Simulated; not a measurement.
# Run report: BNH$_{4}$ClOF, geometry relaxation (part 1 of 2)

BNH$_{4}$ClOF, computed with RKS PBE/def2-SVP.

The input holds or restrains some coordinates. It belongs to a series of runs on one base structure; here: pulled along the bonds that form and break, towards end B. Figures and captions count atoms from 1; the log counts them from 0 in places.

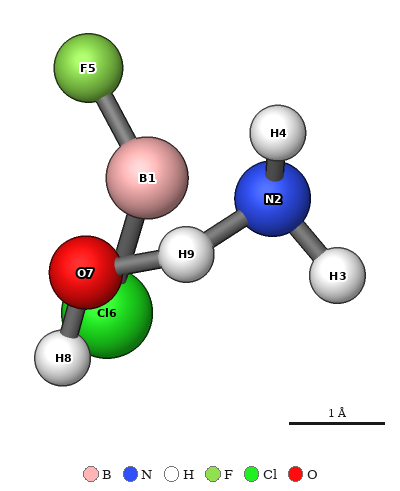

**Figure 1.** The input geometry (ball-and-stick view, seen at a tilt; atoms are numbered from 1 in the order of the input). Bond lengths as drawn: B–Cl 1.86 Å, B–F 1.32 Å, H–N 1.06 to 1.13 Å and H–O 1.01 to 1.16 Å.

**Key numbers**

```json
{"quantity": "outcome", "value": "converged under the restraints of the input"}
{"quantity": "total energy", "value": "−19500.2863 eV"}
{"quantity": "mean-field energy", "value": "−19500.2863 eV"}
{"quantity": "largest force (length of the vector) at the end, held atoms and coordinates included", "value": "0.811 eV/Å"}
{"quantity": "hardware", "value": "2 threads of Intel Xeon @ 2.50GHz (Skylake/Cascade Lake), 189 GiB of memory available, shared host"}
{"quantity": "wall time", "value": "34 s (CPU time 61 s)"}
{"quantity": "peak memory", "value": "0.18 GiB"}
```

**Input file**
```yaml
crystal:
  periodic: [false, false, false]
  atoms:
    - { symbol: B, position_ang: [0.0, 0.0, 0.0] }
    - { symbol: "N", position_ang: [0.0, 0.0, 1.9] }
    - { symbol: H, position_ang: [-0.877, -0.2713, 2.43] }
    - { symbol: H, position_ang: [0.877, 0.2713, 2.43] }
    - { symbol: F, position_ang: [1.1431, 0.0, -0.66] }
    - { symbol: Cl, position_ang: [-1.6108, 0.0, -0.93] }
    - { symbol: O, position_ang: [-0.4975, 1.5446, 0.5392] }
    - { symbol: H, position_ang: [-1.4276, 1.738, 0.1962] }
    - { symbol: H, position_ang: [-0.3332, 1.0344, 1.5734] }
basis:
  gaussian: { orbitals: def2-SVP }
hamiltonian:
  xc: pbe
relax:
  f_tol: 0.15
  max_steps: 25
  restrain:
    - { distance: [0, 6], at: 1.41, k: 30.0 }
    - { distance: [8, 1], at: 1.06, k: 30.0 }
    - { distance: [0, 1], at: 2.75, k: 30.0 }
    - { distance: [8, 6], at: 2.21, k: 30.0 }
output:
  orbitals: {}
```

Command:
```bash
dft run input.yaml --threads 2 --pin off --max-ram 3072MiB --backend cpu --events-out ev --progress --plain --runs-dir out
```

**The program's output**
```
The last accepted step is kept in [file] (removed where the run ends without a failure and the disk answers)
Engine: dft, x86_64-unknown-linux-gnu
Functional definition: PBE
  parameter kappa = 0.804
  parameter beta = 0.06672455060314922
  exchange = pbe_x(kappa = kappa, mu = beta*pi^2/3)
  correlation = pbe_c(beta = beta)
1044 factors; their error is unknown
mean field evaluation 1: about -19486.7494 eV, gradient 7.4e1 eV
mean field evaluation 2: about -19418.1374 eV, gradient 1.7e2 eV
mean field evaluation 4: about -19496.6182 eV, gradient 1.6e1 eV
mean field evaluation 8: about -19497.0830 eV, gradient 1.5e-1 eV
mean field evaluation 16: about -19497.0338 eV, gradient 5.4e-4 eV
mean field -19497.03375301 eV, -716.5027748588 hartree, gradient 2.3e-5 eV, S^2 0.000000; 0 other end points of the search recorded, 0 dependent functions left out
the calculation of the forces begins
reference -19497.03378447 eV, -716.5027760152 hartree; 25, 25 occupied and 69, 69 virtual orbitals, 1044 factors
relax step   1: F+E_penalty+E_count = -19497.03375301 eV  Δ(F+E_penalty+E_count) = +0.000e0 eV  max|allowed force component| = 4.446e0 eV/Å  E_restraint = 28.65632683 eV  max|allowed force component, restraints' pulls added| = 3.344e1 eV/Å  Δτ_max = 0.0000 Å  (29 SCF iters, accepted)
  distance B 0 - O 6 = 1.7100 Å
  distance H 8 - N 1 = 1.1348 Å
  distance B 0 - N 1 = 1.9000 Å
  distance H 8 - O 6 = 1.1648 Å
these checks for a lower state are left out or cut short: starts, cluster_reference, orbital_swaps, neighbouring_geometries, increment
1044 factors; their error is unknown
mean field -19497.91148347 eV, -716.5350308586 hartree, gradient 8.6e-6 eV, S^2 0.000000; 0 other end points of the search recorded, 0 dependent functions left out
the calculation of the forces begins
reference -19497.91151469 eV, -716.5350320058 hartree; 25, 25 occupied and 69, 69 virtual orbitals, 1044 factors
relax step   2: F+E_penalty+E_count = -19497.91148347 eV  Δ(F+E_penalty+E_count) = -8.777e-1 eV  max|allowed force component| = 4.689e0 eV/Å  E_restraint = 12.30366857 eV  max|allowed force component, restraints' pulls added| = 2.102e1 eV/Å  Δτ_max = 0.1988 Å  (35 SCF iters, accepted)
  distance B 0 - O 6 = 1.6018 Å
  distance H 8 - N 1 = 1.0981 Å
  distance B 0 - N 1 = 2.2097 Å
  distance H 8 - O 6 = 1.5100 Å
these checks for a lower state are left out or cut short: starts, cluster_reference, orbital_swaps, neighbouring_geometries, increment
1044 factors; their error is unknown
mean field evaluation 32: about -19498.4956 eV, gradient 4.5e-5 eV
mean field -19498.49561596 eV, -716.5564973316 hartree, gradient 6.5e-6 eV, S^2 0.000000; 0 other end points of the search recorded, 0 dependent functions left out
the calculation of the forces begins
reference -19498.49564724 eV, -716.5564984812 hartree; 25, 25 occupied and 69, 69 virtual orbitals, 1044 factors
relax step   3: F+E_penalty+E_count = -19498.49561596 eV  Δ(F+E_penalty+E_count) = -5.841e-1 eV  max|allowed force component| = 3.858e0 eV/Å  E_restraint = 3.16080486 eV  max|allowed force component, restraints' pulls added| = 1.010e1 eV/Å  Δτ_max = 0.2000 Å  (34 SCF iters, accepted)
  distance B 0 - O 6 = 1.4699 Å
  distance H 8 - N 1 = 1.0228 Å
  distance B 0 - N 1 = 2.4656 Å
  distance H 8 - O 6 = 1.8567 Å
these checks for a lower state are left out or cut short: starts, cluster_reference, orbital_swaps, neighbouring_geometries, increment
1044 factors; their error is unknown
mean field -19499.25463672 eV, -716.5843908298 hartree, gradient 2.2e-5 eV, S^2 0.000000; 0 other end points of the search recorded, 0 dependent functions left out
the calculation of the forces begins
reference -19499.25466857 eV, -716.5843920004 hartree; 25, 25 occupied and 69, 69 virtual orbitals, 1044 factors
relax step   4: F+E_penalty+E_count = -19499.25463672 eV  Δ(F+E_penalty+E_count) = -7.590e-1 eV  max|allowed force component| = 2.427e0 eV/Å  E_restraint = 0.27179960 eV  max|allowed force component, restraints' pulls added| = 2.391e0 eV/Å  Δτ_max = 0.1949 Å  (33 SCF iters, accepted)
  distance B 0 - O 6 = 1.3790 Å
  distance H 8 - N 1 = 1.0195 Å
  distance B 0 - N 1 = 2.6714 Å
  distance H 8 - O 6 = 2.1133 Å
these checks for a lower state are left out or cut short: starts, cluster_reference, orbital_swaps, neighbouring_geometries, increment
1044 factors; their error is unknown
mean field -19499.98150486 eV, -716.6111027414 hartree, gradient 2.3e-5 eV, S^2 0.000000; 0 other end points of the search recorded, 0 dependent functions left out
the calculation of the forces begins
reference -19499.98153756 eV, -716.6111039431 hartree; 25, 25 occupied and 69, 69 virtual orbitals, 1044 factors
relax step   5: F+E_penalty+E_count = -19499.98150486 eV  Δ(F+E_penalty+E_count) = -7.269e-1 eV  max|allowed force component| = 1.578e0 eV/Å  E_restraint = 0.00200949 eV  max|allowed force component, restraints' pulls added| = 1.412e0 eV/Å  Δτ_max = 0.1945 Å  (33 SCF iters, accepted)
  distance B 0 - O 6 = 1.4022 Å
  distance H 8 - N 1 = 1.0543 Å
  distance B 0 - N 1 = 2.7495 Å
  distance H 8 - O 6 = 2.2163 Å
these checks for a lower state are left out or cut short: starts, cluster_reference, orbital_swaps, neighbouring_geometries, increment
1044 factors; their error is unknown
mean field -19500.24176353 eV, -716.6206670710 hartree, gradient 2.4e-5 eV, S^2 0.000000; 0 other end points of the search recorded, 0 dependent functions left out
the calculation of the forces begins
reference -19500.24179635 eV, -716.6206682772 hartree; 25, 25 occupied and 69, 69 virtual orbitals, 1044 factors
relax step   6: F+E_penalty+E_count = -19500.24176353 eV  Δ(F+E_penalty+E_count) = -2.603e-1 eV  max|allowed force component| = 8.108e-1 eV/Å  E_restraint = 0.02109246 eV  max|allowed force component, restraints' pulls added| = 9.060e-1 eV/Å  Δτ_max = 0.2000 Å  (32 SCF iters, accepted)
  distance B 0 - O 6 = 1.3808 Å
  distance H 8 - N 1 = 1.0381 Å
  distance B 0 - N 1 = 2.7450 Å
  distance H 8 - O 6 = 2.2168 Å
these checks for a lower state are left out or cut short: starts, cluster_reference, orbital_swaps, neighbouring_geometries, increment
1044 factors; their error is unknown
mean field evaluation 64: about -19500.2694 eV, gradient 7.4e-4 eV
mean field -19500.26944546 eV, -716.6216843634 hartree, gradient 6.8e-6 eV, S^2 0.000000; 0 other end points of the search recorded, 0 dependent functions left out
the calculation of the forces begins
reference -19500.26947843 eV, -716.6216855750 hartree; 25, 25 occupied and 69, 69 virtual orbitals, 1044 factors
relax step   7: F+E_penalty+E_count = -19500.26944546 eV  Δ(F+E_penalty+E_count) = -2.768e-2 eV  max|allowed force component| = 6.317e-1 eV/Å  E_restraint = 0.02031539 eV  max|allowed force component, restraints' pulls added| = 4.714e-1 eV/Å  Δτ_max = 0.0722 Å  (30 SCF iters, accepted)
  distance B 0 - O 6 = 1.3816 Å
  distance H 8 - N 1 = 1.0393 Å
  distance B 0 - N 1 = 2.7403 Å
  distance H 8 - O 6 = 2.2150 Å
these checks for a lower state are left out or cut short: starts, cluster_reference, orbital_swaps, neighbouring_geometries, increment
1044 factors; their error is unknown
mean field -19500.24447498 eV, -716.6207667151 hartree, gradient 2.5e-5 eV, S^2 0.000000; 0 other end points of the search recorded, 0 dependent functions left out
the calculation of the forces begins
reference -19500.24450833 eV, -716.6207679408 hartree; 25, 25 occupied and 69, 69 virtual orbitals, 1044 factors
relax step   8: F+E_penalty+E_count = -19500.24447498 eV  Δ(F+E_penalty+E_count) = +2.497e-2 eV  max|allowed force component| = 1.045e0 eV/Å  E_restraint = 0.01098867 eV  max|allowed force component, restraints' pulls added| = 1.045e0 eV/Å  Δτ_max = 0.1940 Å  (32 SCF iters, rejected (line search))
  distance B 0 - O 6 = 1.3894 Å
  distance H 8 - N 1 = 1.0535 Å
  distance B 0 - N 1 = 2.7449 Å
  distance H 8 - O 6 = 2.2254 Å
these checks for a lower state are left out or cut short: starts, cluster_reference, orbital_swaps, neighbouring_geometries, increment
1044 factors; their error is unknown
mean field -19500.28622787 eV, -716.6223011053 hartree, gradient 4.7e-6 eV, S^2 0.000000; 0 other end points of the search recorded, 0 dependent functions left out
the calculation of the forces begins
reference -19500.28626101 eV, -716.6223023232 hartree; 25, 25 occupied and 69, 69 virtual orbitals, 1044 factors
relax step   9: F+E_penalty+E_count = -19500.28622787 eV  Δ(F+E_penalty+E_count) = -1.678e-2 eV  max|allowed force component| = 6.258e-1 eV/Å  E_restraint = 0.01611940 eV  max|allowed force component, restraints' pulls added| = 1.469e-1 eV/Å  Δτ_max = 0.0970 Å  (28 SCF iters, accepted)
  distance B 0 - O 6 = 1.3842 Å
  distance H 8 - N 1 = 1.0421 Å
  distance B 0 - N 1 = 2.7423 Å
  distance H 8 - O 6 = 2.2156 Å
1044 factors; their error is unknown
mean field evaluation 96: about -19500.2862 eV, gradient 6.4e-3 eV
```

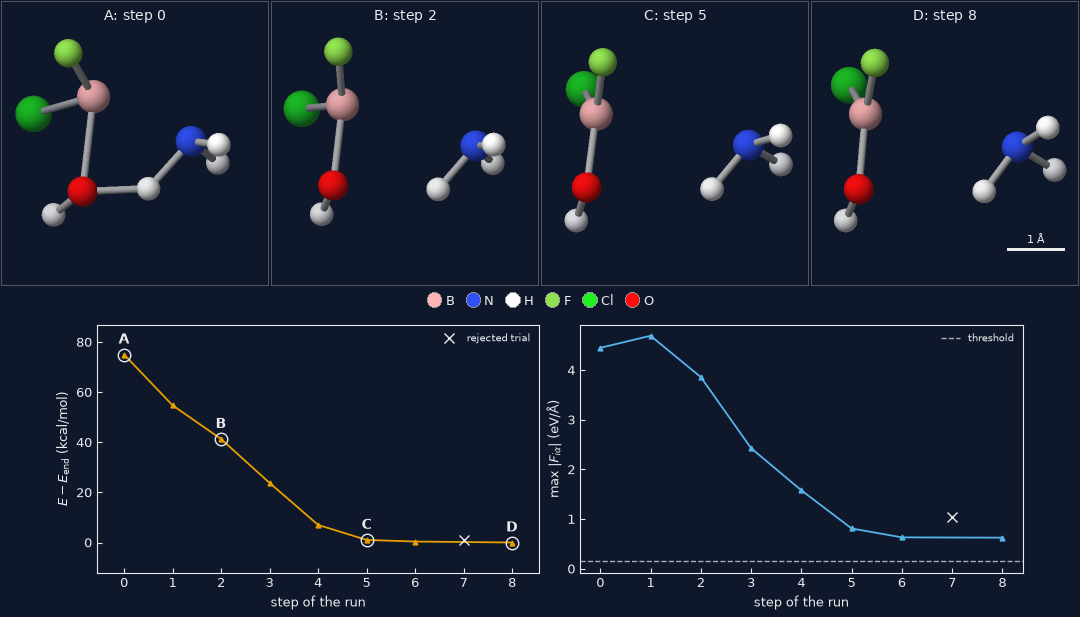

**Figure 2.** Frames of the restrained relaxation (ball-and-stick view, seen at a tilt) above the curves, on which the letters mark them (the first geometry is step 0 here and step 1 in the log).
